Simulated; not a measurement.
# CuN3 (built on the sites of a database entry of Sb3Au): following an unstable mode, part 2 of 3

Which phase does CuN3 (built on the sites of a database entry of Sb3Au) fall into along its unstable mode, and how much energy does it gain?

DFT LDA, scalar-relativistic, plane waves, PAW.

So far, highest frequency on the path or at a solved wavevector (cm⁻¹): step 2 (response at finite wavevector) 645. Also lowest frequency on the path (cm⁻¹): step 2 -1167.

The structure was built from a prototype and need not be the compound's stable phase.

### Step 5. Energy along the mode, all amplitudes (two of the runs are shown above)

An imaginary frequency means negative curvature, so the energy should fall and then rise again as anharmonic terms take over.

Numbers from this step:

* depth at the lowest point sampled: 469.3 meV/atom
* largest atomic shift at that point: 0.32 Å

The energy from the parent by largest atomic shift:

| largest atomic shift (Å) | energy from the parent (meV/atom) |
| --- | --- |
| 0.000 | 0 |
| 0.040 | -24.2 |
| 0.080 | -79.2 |
| 0.140 | -184 |
| 0.220 | -331 |
| 0.320 | -469 |
| 0.450 | -69.6 |
| 0.600 | 6153 |

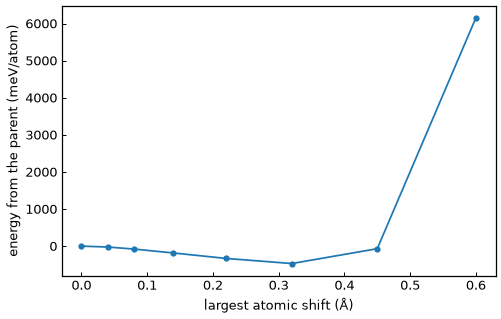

Energy from the parent, plotted against largest atomic shift.

Displacement at unit largest shift by atom:

| atom | x (Å) | y (Å) | z (Å) | size |
| --- | --- | --- | --- | --- |
| N1 | 0.00 | 1.00 | 0.00 | 1.00 |
| N2 | 0.00 | 0.00 | 0.00 | 0.00 |
| N3 | 0.00 | -1.00 | 0.00 | 1.00 |
| Cu4 | 0.00 | 0.00 | 0.00 | 0.00 |

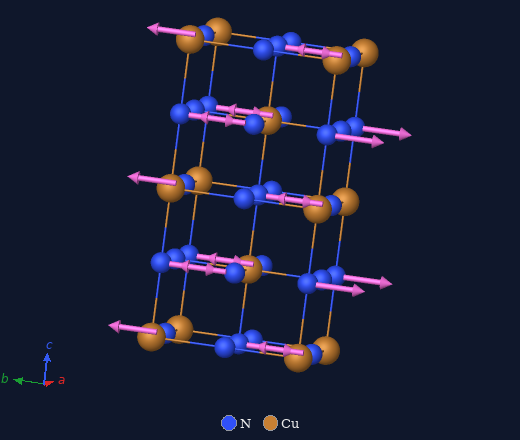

Displacement at unit largest shift as arrows, the longest 1 Å. 1×1×2 conventional cells are drawn. Some periodic images of atoms are drawn too.

The lowest of the steps tried is at 0.32 Å, 469 meV/atom below the parent; the bottom of the well need not coincide with a step.

### Step 6. Relaxing from the distorted cell

Starting from the lowest point found, all atoms and the cell are let go, so that strain and other modes of the same symmetry can join in.

File input.yaml:

```yaml
crystal:
  lattice:
    - [-1.9490171051, 1.9490171051, 1.9490171051]
    - [1.9490171051, -1.9490171051, 1.9490171051]
    - [1.9490171051, 1.9490171051, -1.9490171051]
  atoms:
    - { symbol: "N", position: [0.0820926607, 0.5, 0.5820926607] }
    - { symbol: "N", position: [0.5, 0.0, 0.5] }
    - { symbol: "N", position: [0.4179073393, 0.5, -0.0820926607] }
    - { symbol: Cu, position: [0.0, 0.0, 0.0] }
kpoints:
  mp_grid: { grid: [16, 16, 16] }
hamiltonian:
  xc: lda
scf:
  occupations: { method: methfessel_paxton, width: 0.2 }
output:
  forces: true
  stress: true
  eigenvalues: true
relax:
  adjacent_minimum: "off"
  f_tol: 0.002
  max_steps: 120
  cell: { stress_tol: 0.03 }
```

Command:

```
> dft run input.yaml --threads 8 --pin off --max-ram 14336MiB --backend cpu --events-out ev --progress --plain --runs-dir out
```

Numbers of over 12 decimals in the logs are rounded to 6 here.

What it wrote:

```text
[...]
Crystal: 4 atoms, lattice volume = 29.615 Å³
Basis set: ecut = 420 eV, 603 PW (Γ)
Bands: 21, of which v1, the nominal top of the filled ones, is band 17 counted from 1 (16 counted from 0)
Symmetry: 8 space group operations
[...]
k-points: 349 of 4096 (time reversal used)
[...]
SCF iter   1: F=—  HF=-7671.292055 eV  |F-HF|=—  |Δ(HF+E_count)|=         —  Δρ=3.11e-2  dr2=3.01e-1  ethr=1.77e-3  ⟨swp⟩=4.1  Hψ=27845  notcnv=0
[...]
SCF iter   8: F=-7671.227966 eV  HF=-7671.227966 eV  |F-HF|=5.00e-8  |Δ(HF+E_count)|=   4.75e-8  S|Δr|=    0.00e0  Δρ=1.18e-5  dr2=4.23e-8  ethr=2.94e-10  ⟨swp⟩=4.7  Hψ=28007  notcnv=0
SCF 1 converged in 8 iterations: F = -7671.227966 eV  dr2 = 4.23e-8
[...]
relax step   1: F+E_penalty+E_count = -7671.22796623 eV  Δ(F+E_penalty+E_count) = +0.000e0 eV  max|allowed force component| = 1.265e0 eV/Å  Δτ_max = 0.0000 Å  P = +14.830 GPa  Ω = 29.615 Å³  (8 SCF iters, dr2 threshold 1.00e-7 eV, accepted)
Crystal: 4 atoms, lattice volume = 30.621 Å³
[...]
SCF iter   6: F=-7671.322565 eV  HF=-7671.322566 eV  |F-HF|=1.47e-7  |Δ(HF+E_count)|=   5.72e-7  S|Δr|=    0.00e0  Δρ=2.68e-5  dr2=1.93e-7  ethr=1.18e-9  ⟨swp⟩=5.8  Hψ=32636  notcnv=0
SCF 2 converged in 6 iterations: F = -7671.322565 eV  dr2 = 1.93e-7
relax step   2: F+E_penalty+E_count = -7671.32256544 eV  Δ(F+E_penalty+E_count) = -9.460e-2 eV  max|allowed force component| = 1.242e0 eV/Å  Δτ_max = 0.0116 Å  P = +7.026 GPa  Ω = 30.621 Å³  energy of the carried Pulay correction = -7.507e-3 eV  (6 SCF iters, dr2 threshold 4.00e-7 eV, accepted)
Crystal: 4 atoms, lattice volume = 32.315 Å³
Basis set: ecut = 420 eV, 627 PW (Γ)
[...]
SCF iter   7: F=-7671.378167 eV  HF=-7671.378167 eV  |F-HF|=1.18e-7  |Δ(HF+E_count)|=   3.96e-7  S|Δr|=    0.00e0  Δρ=2.71e-5  dr2=2.32e-7  ethr=1.18e-9  ⟨swp⟩=5.9  Hψ=33951  notcnv=0
SCF 3 converged in 7 iterations: F = -7671.378167 eV  dr2 = 2.32e-7
relax step   3: F+E_penalty+E_count = -7671.37816682 eV  Δ(F+E_penalty+E_count) = -5.560e-2 eV  max|allowed force component| = 1.971e0 eV/Å  Δτ_max = 0.0515 Å  P = +7.375 GPa  Ω = 32.315 Å³  energy of the carried Pulay correction = -1.959e-2 eV  (7 SCF iters, dr2 threshold 4.00e-7 eV, accepted)
[... from here on, the SCF cycles and remarks between the steps are left out ...]
relax step   4: F+E_penalty+E_count = -7671.42142076 eV  Δ(F+E_penalty+E_count) = -4.325e-2 eV  max|allowed force component| = 3.126e-1 eV/Å  Δτ_max = 0.0230 Å  P = -0.711 GPa  Ω = 32.613 Å³  energy of the carried Pulay correction = -2.165e-2 eV  (6 SCF iters, dr2 threshold 4.00e-7 eV, accepted)
relax step   5: F+E_penalty+E_count = -7671.42695987 eV  Δ(F+E_penalty+E_count) = -5.539e-3 eV  max|allowed force component| = 1.371e-1 eV/Å  Δτ_max = 0.0011 Å  P = -0.467 GPa  Ω = 32.781 Å³  energy of the carried Pulay correction = -2.281e-2 eV  (6 SCF iters, dr2 threshold 4.00e-7 eV, accepted)
relax step   6: F+E_penalty+E_count = -7671.43101744 eV  Δ(F+E_penalty+E_count) = -4.058e-3 eV  max|allowed force component| = 2.368e-2 eV/Å  Δτ_max = 0.0021 Å  P = +0.382 GPa  Ω = 32.899 Å³  energy of the carried Pulay correction = -2.361e-2 eV  (6 SCF iters, dr2 threshold 4.00e-7 eV, accepted)
relax step   7: F+E_penalty+E_count = -7671.43054006 eV  Δ(F+E_penalty+E_count) = +4.774e-4 eV  max|allowed force component| = 2.342e-3 eV/Å  Δτ_max = 0.0003 Å  P = +0.143 GPa  Ω = 33.027 Å³  energy of the carried Pulay correction = -2.448e-2 eV  (5 SCF iters, dr2 threshold 4.00e-7 eV, accepted)
relax step   8: F+E_penalty+E_count = -7671.43030411 eV  Δ(F+E_penalty+E_count) = +2.359e-4 eV  max|allowed force component| = 5.955e-4 eV/Å  Δτ_max = 0.0001 Å  P = +0.005 GPa  Ω = 33.064 Å³  energy of the carried Pulay correction = -2.473e-2 eV  (5 SCF iters, dr2 threshold 5.40e-8 eV, accepted)
relax step   9: F+E_penalty+E_count = -7671.47935907 eV  Δ(F+E_penalty+E_count) = -4.905e-2 eV  max|allowed force component| = 1.673e-2 eV/Å  Δτ_max = 0.0000 Å  P = +1.832 GPa  Ω = 33.064 Å³  stress off target by 2.40e0 GPa  SCF on the basis re-selected at this cell (its energy is not comparable with the rows above)  (9 SCF iters)
relax step  10: F+E_penalty+E_count = -7671.48334412 eV  Δ(F+E_penalty+E_count) = -3.985e-3 eV  max|allowed force component| = 2.943e-2 eV/Å  Δτ_max = 0.0007 Å  P = +0.807 GPa  Ω = 33.831 Å³  energy of the carried Pulay correction = -6.064e-3 eV  (7 SCF iters, dr2 threshold 4.00e-7 eV, accepted)
relax step  11: F+E_penalty+E_count = -7671.48172439 eV  Δ(F+E_penalty+E_count) = +1.620e-3 eV  max|allowed force component| = 7.421e-2 eV/Å  Δτ_max = 0.0019 Å  P = +0.566 GPa  Ω = 34.438 Å³  energy of the carried Pulay correction = -1.141e-2 eV  (7 SCF iters, dr2 threshold 4.00e-7 eV, accepted)
relax step  12: F+E_penalty+E_count = -7671.47333555 eV  Δ(F+E_penalty+E_count) = +8.389e-3 eV  max|allowed force component| = 5.534e-1 eV/Å  Δτ_max = 0.0052 Å  P = -0.747 GPa  Ω = 35.655 Å³  energy of the carried Pulay correction = -2.382e-2 eV  (7 SCF iters, dr2 threshold 4.00e-7 eV, accepted)
relax step  13: F+E_penalty+E_count = -7671.46772408 eV  Δ(F+E_penalty+E_count) = +5.611e-3 eV  max|allowed force component| = 7.801e-1 eV/Å  Δτ_max = 0.0064 Å  P = +5.218 GPa  Ω = 37.630 Å³  energy of the carried Pulay correction = -4.939e-2 eV  (7 SCF iters, dr2 threshold 4.00e-7 eV, accepted)
relax step  14: F+E_penalty+E_count = -7671.47503951 eV  Δ(F+E_penalty+E_count) = -7.315e-3 eV  max|allowed force component| = 6.143e-1 eV/Å  Δτ_max = 0.0005 Å  P = +4.214 GPa  Ω = 39.998 Å³  energy of the carried Pulay correction = -8.462e-2 eV  (7 SCF iters, dr2 threshold 4.00e-7 eV, accepted)
relax step  15: F+E_penalty+E_count = -7671.42306017 eV  Δ(F+E_penalty+E_count) = +5.198e-2 eV  max|allowed force component| = 4.974e-1 eV/Å  Δτ_max = 0.0012 Å  P = -4.774 GPa  Ω = 42.982 Å³  energy of the carried Pulay correction = -1.244e-1 eV  (8 SCF iters, dr2 threshold 4.00e-7 eV, rejected (line search))
relax step  16: F+E_penalty+E_count = -7671.42515228 eV  Δ(F+E_penalty+E_count) = +4.989e-2 eV  max|allowed force component| = 2.046e0 eV/Å  Δτ_max = 0.0038 Å  P = -7.035 GPa  Ω = 40.706 Å³  energy of the carried Pulay correction = -9.403e-2 eV  (11 SCF iters, rejected (line search))
relax step  17: F+E_penalty+E_count = -7671.47434725 eV  Δ(F+E_penalty+E_count) = +6.923e-4 eV  max|allowed force component| = 1.391e-1 eV/Å  Δτ_max = 0.0013 Å  P = +0.694 GPa  Ω = 40.894 Å³  energy of the carried Pulay correction = -9.699e-2 eV  (11 SCF iters, accepted)
[...]
relax step  31: F+E_penalty+E_count = -7672.62597547 eV  Δ(F+E_penalty+E_count) = -3.416e-2 eV  max|allowed force component| = 8.306e-2 eV/Å  Δτ_max = 0.0008 Å  P = +1.286 GPa  Ω = 57.974 Å³  energy of the carried Pulay correction = -5.045e-2 eV  (8 SCF iters, dr2 threshold 4.00e-7 eV, accepted)
relax step  32: F+E_penalty+E_count = -7672.60677536 eV  Δ(F+E_penalty+E_count) = +1.920e-2 eV  max|allowed force component| = 4.639e-2 eV/Å  Δτ_max = 0.0002 Å  P = -0.547 GPa  Ω = 61.059 Å³  energy of the carried Pulay correction = -7.952e-2 eV  (6 SCF iters, dr2 threshold 4.00e-7 eV, accepted)
relax step  33: F+E_penalty+E_count = -7672.61598263 eV  Δ(F+E_penalty+E_count) = -9.207e-3 eV  max|allowed force component| = 5.504e-4 eV/Å  Δτ_max = 0.0003 Å  P = -0.069 GPa  Ω = 60.263 Å³  energy of the carried Pulay correction = -7.226e-2 eV  (6 SCF iters, dr2 threshold 4.00e-7 eV, accepted)
relax step  34: F+E_penalty+E_count = -7672.61697527 eV  Δ(F+E_penalty+E_count) = -9.926e-4 eV  max|allowed force component| = 8.351e-4 eV/Å  Δτ_max = 0.0000 Å  P = -0.000 GPa  Ω = 60.158 Å³  energy of the carried Pulay correction = -7.130e-2 eV  (6 SCF iters, dr2 threshold 1.71e-8 eV, accepted)
relax step  35: F+E_penalty+E_count = -7672.71851494 eV  Δ(F+E_penalty+E_count) = -1.015e-1 eV  max|allowed force component| = 2.466e-2 eV/Å  Δτ_max = 0.0000 Å  P = +1.154 GPa  Ω = 60.158 Å³  stress off target by 1.80e0 GPa  SCF on the basis re-selected at this cell (its energy is not comparable with the rows above)  (10 SCF iters)
relax step  36: F+E_penalty+E_count = -7672.72912175 eV  Δ(F+E_penalty+E_count) = -1.061e-2 eV  max|allowed force component| = 1.135e-2 eV/Å  Δτ_max = 0.0002 Å  P = +0.661 GPa  Ω = 62.461 Å³  energy of the carried Pulay correction = -1.023e-2 eV  (6 SCF iters, dr2 threshold 4.00e-7 eV, accepted)
relax step  37: F+E_penalty+E_count = -7672.71907298 eV  Δ(F+E_penalty+E_count) = +1.005e-2 eV  max|allowed force component| = 2.639e-2 eV/Å  Δτ_max = 0.0001 Å  P = +0.047 GPa  Ω = 66.430 Å³  energy of the carried Pulay correction = -3.487e-2 eV  (7 SCF iters, dr2 threshold 4.00e-7 eV, accepted)
relax step  38: F+E_penalty+E_count = -7672.71670503 eV  Δ(F+E_penalty+E_count) = +2.368e-3 eV  max|allowed force component| = 2.149e-3 eV/Å  Δτ_max = 0.0002 Å  P = -0.011 GPa  Ω = 66.752 Å³  energy of the carried Pulay correction = -3.732e-2 eV  (6 SCF iters, dr2 threshold 4.35e-8 eV, accepted)
relax step  39: F+E_penalty+E_count = -7672.71669760 eV  Δ(F+E_penalty+E_count) = +7.431e-6 eV  max|allowed force component| = 1.920e-4 eV/Å  Δτ_max = 0.0000 Å  P = -0.004 GPa  Ω = 66.752 Å³  energy of the carried Pulay correction = -3.733e-2 eV  (5 SCF iters, dr2 threshold 2.76e-9 eV, accepted)
relax step  40: F+E_penalty+E_count = -7672.76133011 eV  Δ(F+E_penalty+E_count) = -4.463e-2 eV  max|allowed force component| = 1.073e-2 eV/Å  Δτ_max = 0.0000 Å  P = +0.168 GPa  Ω = 66.752 Å³  stress off target by 4.22e-1 GPa  SCF on the basis re-selected at this cell (its energy is not comparable with the rows above)  (9 SCF iters)
relax step  41: F+E_penalty+E_count = -7672.75774267 eV  Δ(F+E_penalty+E_count) = +3.587e-3 eV  max|allowed force component| = 1.530e-2 eV/Å  Δτ_max = 0.0001 Å  P = +0.076 GPa  Ω = 68.481 Å³  energy of the carried Pulay correction = -6.714e-3 eV  (6 SCF iters, dr2 threshold 4.00e-7 eV, accepted)
relax step  42: F+E_penalty+E_count = -7672.75429325 eV  Δ(F+E_penalty+E_count) = +3.449e-3 eV  max|allowed force component| = 2.462e-3 eV/Å  Δτ_max = 0.0002 Å  P = +0.006 GPa  Ω = 69.356 Å³  energy of the carried Pulay correction = -1.057e-2 eV  (6 SCF iters, dr2 threshold 4.85e-8 eV, accepted)
relax step  43: F+E_penalty+E_count = -7672.75412532 eV  Δ(F+E_penalty+E_count) = +1.679e-4 eV  max|allowed force component| = 1.103e-3 eV/Å  Δτ_max = 0.0000 Å  P = +0.000 GPa  Ω = 69.393 Å³  energy of the carried Pulay correction = -1.074e-2 eV  (6 SCF iters, dr2 threshold 3.79e-10 eV, accepted)
relax step  44: F+E_penalty+E_count = -7672.76566265 eV  Δ(F+E_penalty+E_count) = -1.154e-2 eV  max|allowed force component| = 1.276e-3 eV/Å  Δτ_max = 0.0000 Å  P = +0.033 GPa  Ω = 69.393 Å³  stress off target by 9.49e-2 GPa  SCF on the basis re-selected at this cell (its energy is not comparable with the rows above)  (9 SCF iters)
relax step  45: F+E_penalty+E_count = -7672.76359913 eV  Δ(F+E_penalty+E_count) = +2.064e-3 eV  max|allowed force component| = 1.112e-2 eV/Å  Δτ_max = 0.0001 Å  P = +0.002 GPa  Ω = 70.041 Å³  energy of the carried Pulay correction = -2.286e-3 eV  (6 SCF iters, dr2 threshold 2.25e-8 eV, accepted)
relax step  46: F+E_penalty+E_count = -7672.76328274 eV  Δ(F+E_penalty+E_count) = +3.164e-4 eV  max|allowed force component| = 1.925e-3 eV/Å  Δτ_max = 0.0001 Å  P = +0.001 GPa  Ω = 70.129 Å³  energy of the carried Pulay correction = -2.606e-3 eV  (6 SCF iters, dr2 threshold 7.73e-9 eV, accepted)
[...]
SCF iter   7: F=-7672.765919 eV  HF=-7672.765919 eV  |F-HF|=1.46e-11  |Δ(HF+E_count)|=  3.27e-11  S|Δr|=    0.00e0  Δρ=1.62e-7  dr2=1.28e-11  ethr=1.00e-12  ⟨swp⟩=4.9  Hψ=35223  notcnv=0
SCF 47 converged in 7 iterations: F = -7672.765919 eV  dr2 = 1.28e-11
relax step  47: F+E_penalty+E_count = -7672.76591873 eV  Δ(F+E_penalty+E_count) = -2.636e-3 eV  max|allowed force component| = 1.510e-3 eV/Å  Δτ_max = 0.0000 Å  P = +0.007 GPa  Ω = 70.129 Å³  stress off target by 1.96e-2 GPa  SCF on the basis re-selected at this cell (its energy is not comparable with the rows above)  (7 SCF iters)
[...]
SCF converged after 7 iterations
[...]
Free energy (F): -7672.765919 eV
[...]
Internal energy: -7672.759272 eV  (E = F + TS)
E sigma→0 (E₀):  -7672.764257 eV
Entropy (-TS):   -0.006647 eV (-1.662 meV/atom)
Fermi energy:    1.700419 eV
Step filling:    the computed levels leave a gap of 0.0006 eV = 0.0 smearing widths at the electron count; against every level under it full and every level over it empty, smearing changes F+E_penalty+E_count by -3.666 meV and its σ→0 estimate by -2.004 meV
[...]
--- Forces (eV/Å), atoms counted from 1 ---
  atom   1  N     -0.00000000    -0.00150974     0.00000000
  atom   2  N      0.00000000     0.00000000    -0.00000000
  atom   3  N     -0.00000000     0.00150974     0.00000000
  atom   4  Cu     0.00000000     0.00000000    -0.00000000
  max |Σ_I F_I| component: 2.08e-17 eV/Å
--- Stress (GPa, compression-positive) ---
        0.019605      -0.000000       0.000000
       -0.000000      -0.018356       0.000000
        0.000000      -0.000000       0.019605
  P = ⅓ Tr σ = 0.0070 GPa (0.070 kbar)
--- Band table (eV; the first three rows and the last of 349) ---
  k-point 0: bands = [... 13 lower, -0.6828, -0.6762, -0.3289, 0.6233, 0.6233, 6.1757, 6.6311, 6.6311]
  k-point 1: bands = [... 13 lower, -0.7252, -0.6809, -0.0707, 0.7311, 0.7346, 6.3228, 6.5529, 6.5601]
  k-point 2: bands = [... 13 lower, -0.7180, -0.6758, 0.1971, 1.0076, 1.0174, 6.3211, 6.3381, 6.7672]
  k-point 348: bands = [... 13 lower, -0.6603, -0.6269, -0.3541, 0.4508, 0.4508, 6.7358, 6.7358, 7.6832]
--- Relaxed structure (40 steps of the walk, 38 accepted, 7 SCFs on fresh bases) ---
  F+E_penalty+E_count = -7672.76591873 eV   max|allowed force component| = 1.510e-3 eV/Å   (the final SCF, on the basis selected at the relaxed cell)
  cell:  # Å, volume = 70.1288 Å³
    - [-3.184358, 1.728989, 3.184358]
    - [3.184358, -1.728989, 3.184358]
    - [3.184358, 1.728989, -3.184358]
  atoms:
    - { symbol: N, position: [0.092707, 0.500000, 0.592707] }
    - { symbol: N, position: [0.500000, 0, 0.500000] }
    - { symbol: N, position: [0.407292970807, 0.500000, -0.092707] }
    - { symbol: Cu, position: [-2.8107426928332556e-19, 0, -2.810742692835963e-19] }
```

Elapsed: 4.2 min, on 8 threads of Intel Xeon Platinum 8259CL at 2.50GHz (Skylake/Cascade Lake), shared host; peak memory 1 GiB.

The steps of the relaxation (22 of 47):

| step | energy less that of the first step (eV) | largest force component (eV/Å) | pressure (GPa) | volume (Å³) |
| --- | --- | --- | --- | --- |
| 1 | 0.0000 | 1.2650 | 14.83 | 29.61 |
| 3 | -0.1502 | 1.9710 | 7.38 | 32.32 |
| 5 | -0.1990 | 0.1371 | -0.47 | 32.78 |
| 8 | -0.2023 | 0.0006 | 0.01 | 33.06 |
| 10 | -0.2554 | 0.0294 | 0.81 | 33.83 |
| 12 | -0.2454 | 0.5534 | -0.75 | 35.65 |
| 14 | -0.2471 | 0.6143 | 4.21 | 40.00 |
| 16 | -0.1972 | 2.0464 | -7.04 | 40.71 |
| 19 | -0.2422 | 0.0026 | 0.00 | 41.36 |
| 21* | -0.6171 | 0.1343 | 7.87 | 41.36 |
| 23 | -1.0165 | 0.7649 | 5.85 | 47.20 |
| 25 | -1.0795 | 0.0116 | -0.17 | 50.97 |
| 27 | -1.0794 | 0.0502 | 0.05 | 51.05 |
| 29* | -1.2812 | 0.0742 | 4.34 | 51.04 |
| 32 | -1.3788 | 0.0464 | -0.55 | 61.06 |
| 34 | -1.3890 | 0.0008 | 0.00 | 60.16 |
| 36 | -1.5012 | 0.0113 | 0.66 | 62.46 |
| 38 | -1.4887 | 0.0021 | -0.01 | 66.75 |
| 40* | -1.5334 | 0.0107 | 0.17 | 66.75 |
| 43 | -1.5262 | 0.0011 | 0.00 | 69.39 |
| 45 | -1.5356 | 0.0111 | 0.00 | 70.04 |
| 47* | -1.5380 | 0.0015 | 0.01 | 70.13 |

Relaxation steps marked * repeat the geometry before them on a plane-wave basis chosen anew for their cell, so energy and pressure can jump there. Other such steps can lie between the rows shown. Relaxation steps 15, 16 were tried and not accepted.

Forces are held to the 8 operations that the run works with; a distortion that breaks them can't arise in this run.

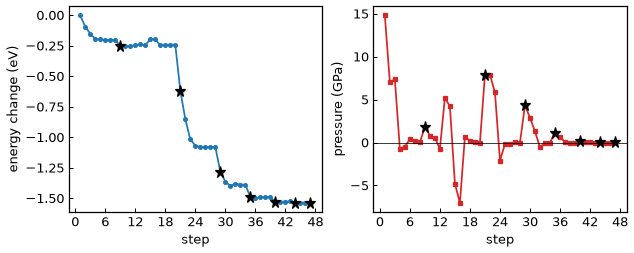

Energy and pressure along the relaxation. Stars mark steps on a basis chosen anew.

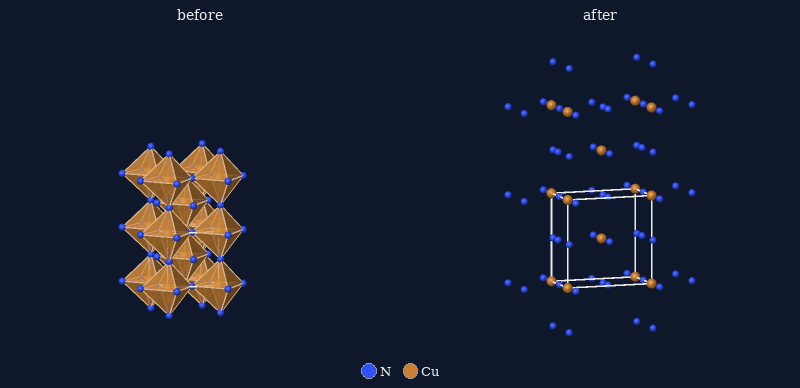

The structure before and after the relaxation, drawn at the same scale. Bonds to atoms that aren't drawn are left out.

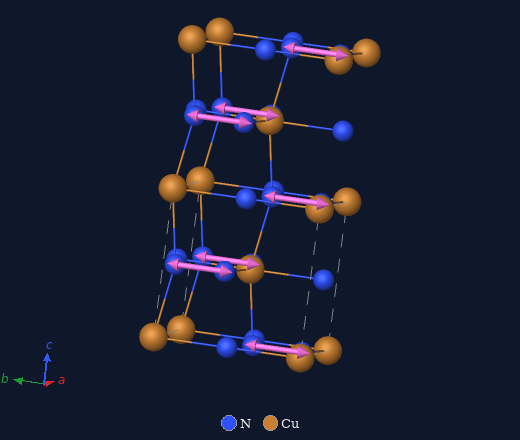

Displacements in the relaxation, exaggerated, measured against the changing cell; the longest in the cell stands for 0.04 Å. 1×1×2 conventional cells are drawn. Some periodic images of atoms are drawn too.

| cell as run | before | after | change |
| --- | --- | --- | --- |
| a (Å) | 3.376 | 4.824 | +42.9 % |
| b (Å) | 3.376 | 4.824 | +42.9 % |
| c (Å) | 3.376 | 4.824 | +42.9 % |
| α (°) | 109.47 | 97.38 | -11.0 % |
| β (°) | 109.47 | 137.99 | +26.1 % |
| γ (°) | 109.47 | 97.38 | -11.0 % |
| volume (Å³/atom) | 7.40 | 17.53 | +136.8 % |

The atoms that moved most (Å, as changes of fractional coordinates times the final cell):

| atom | dx | dy | dz | length |
| --- | --- | --- | --- | --- |
| N3 | 0.000 | -0.037 | 0.000 | 0.037 |
| N1 | 0.000 | 0.037 | 0.000 | 0.037 |

Final coordinates:

```xyz
4
Lattice="-3.1844 1.7290 3.1844 3.1844 -1.7290 3.1844 3.1844 1.7290 -3.1844" Properties=species:S:1:pos:R:3 pbc="T T T"
N     3.1844    0.3206    0.0000
N     0.0000    1.7290    0.0000
N     0.0000   -0.3206    3.1844
Cu    0.0000    0.0000    0.0000
```

This step gave:

```
pressure        : 0.006951 GPa
volume per atom : 17.53 Å³
```

The distorted start has space group I-4m2; the relaxation ends in I-4m2.

(Continued in part 3 of 3.)

[Logs are printed without paths, hosts, clocks, repeated set-up lines and the standing remarks that a program may print on its own settings, such as how far it seeks lower states.]

[Hosts, paths, dates, database ids (printed as entryN), source tags and the programs' standing remarks are cut or masked in the printed files.]
